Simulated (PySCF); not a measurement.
# Run report: Zn³⁺, atomic calculation

Zn³⁺, configuration 1s2 2s2 2p6 3s2 3p6 3d9, multiplicity 2. Computed at this level: unrestricted B2PLYP, aug-cc-pVTZ-DK, spin-free X2C-1e, Gaussian nucleus (PySCF).

Input file:
```python
from pyscf import gto, scf, dft, mp, cc
import basis_set_exchange as bse
mol = gto.M(atom="Zn 0 0 0", charge=3, spin=1, symmetry="D2h",
            basis=gto.basis.parse(bse.get_basis("aug-cc-pVTZ-DK", elements=["Zn"], fmt="nwchem")),
            nucmod="G")
mf = dft.UKS(mol, xc="0.53*HF + 0.47*B88, 0.73*LYP").sfx2c1e()
mf.irrep_nelec = {'Ag': (5, 4), 'B1g': (1, 1), 'B2g': (1, 1), 'B3g': (1, 1), 'B1u': (2, 2), 'B2u': (2, 2), 'B3u': (2, 2)}
mf.kernel()
```

The script is an equivalent of what the driver set up; the driver started from orbitals of its own, so the log can be shorter than this script's would be, and it computed the properties (radii, ⟨L²⟩, response) afterwards. It held the occupations shell by shell, which the script's counts by irreducible representation don't always enforce. The second-order step of the double hybrid, with the core frozen, followed the SCF and isn't in the script.

Hardware: 1 CPU thread, shared host.

The program's output (extracts):
```
damping factor = 0
level_shift factor = 0
DIIS = <class 'pyscf.scf.diis.CDIIS'>
diis_start_cycle = 1
diis_space = 10
diis_damp = 0
SCF conv_tol = 1e-09
SCF conv_tol_grad = None
number electrons alpha = 14  beta = 13
XC functionals = 0.53*HF + 0.47*B88, 0.73*LYP
    A. D. Becke.,  Phys. Rev. A 38, 3098 (1988)
    C. Lee, W. Yang, and R. G. Parr.,  Phys. Rev. B 37, 785 (1988)
    B. Miehlich, A. Savin, H. Stoll, and H. Preuss.,  Chem. Phys. Lett. 157, 200 (1989)
cycle= 1 E= -1793.06031238323  delta_E= -0.00717  |g|= 0.0431  |ddm|= 0.287
cycle= 2 E= -1793.06031430899  delta_E= -1.93e-06  |g|= 0.045  |ddm|= 0.048
cycle= 3 E= -1793.06052144709  delta_E= -0.000207  |g|= 0.00118  |ddm|= 0.0282
cycle= 4 E= -1793.06052170585  delta_E= -2.59e-07  |g|= 0.000229  |ddm|= 0.000766
cycle= 5 E= -1793.06052172748  delta_E= -2.16e-08  |g|= 4.68e-05  |ddm|= 0.000206
cycle= 6 E= -1793.06052172897  delta_E= -1.48e-09  |g|= 4.15e-06  |ddm|= 6.89e-05
cycle= 7 E= -1793.06052172898  delta_E= -1.71e-11  |g|= 7.57e-07  |ddm|= 5.88e-06
converged SCF energy = -1793.06052172898  <S^2> = 0.75058276  2S+1 = 2.0005827
```

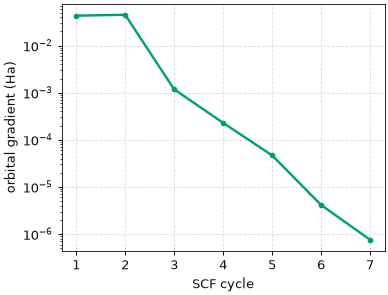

Convergence: orbital gradient against the SCF cycle. The residual falls almost steadily, with no more than small rises or pauses. It goes from 0.043 to 7.6×10⁻⁷ in 7 steps.

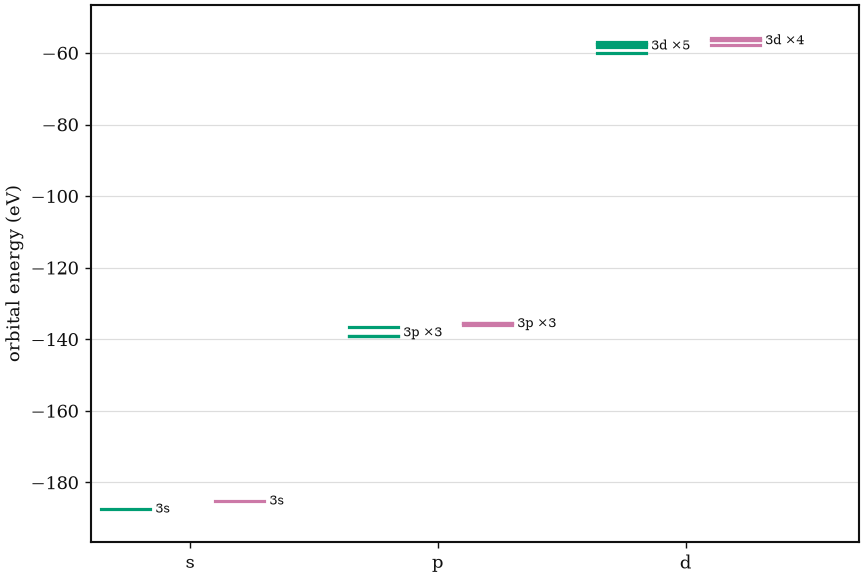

Orbital energies of the mean field, from the top down to −187.5 eV, by angular momentum, α spin at the left of each column and β at the right; ×n counts the orbitals under one label. The highest filled orbital is 3d β at −55.8 eV, the lowest empty one d β at −41.1 eV.

Key numbers:

```tsv
quantity	value
outcome	converged
total energy	−1793.1611 hartree
mean-field energy	−1793.0605 hartree
second-order correlation (valence shells only, unscaled; the total energy holds 0.27 of it)	−0.372559 hartree
⟨S²⟩	0.751
⟨L²⟩	6.01
SCF iterations	7
CPU time	5.3 s (integrals apart)
```
